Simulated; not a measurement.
# Layer-resolved density of states of honeycomb GaAs bilayer

The density of states of honeycomb GaAs bilayer, projected onto the atoms of each layer (PBE-D3(BJ), 42 × 42 k-points in the plane). Symbols along the top name the layers, the dashed line is the valence edge. The brightest or darkest 1 % of values share one colour.

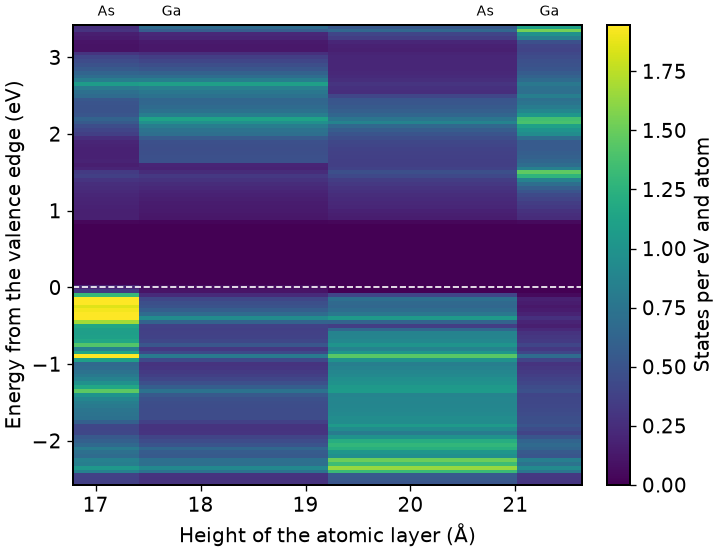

On this mesh of k-points the gap is 0.85 eV, and no layer has states in it. In the top 1 eV of the valence band the As layer at 17.1 Å has the most states per atom (1.37 per eV), in the lowest 1 eV of the conduction band the Ga layer at 21.3 Å (0.55). Whether such a sheet can be made isn't tested here.

Unless a measurement is named, the values are calculated.

Cost of the run (SCF, bands and DOS, PBE-D3(BJ), GaAs, 4 atoms, k-mesh 42×42×1, cutoff 420 eV): 2.2 min of wall time on 4 threads of Arm Neoverse V1, shared host.
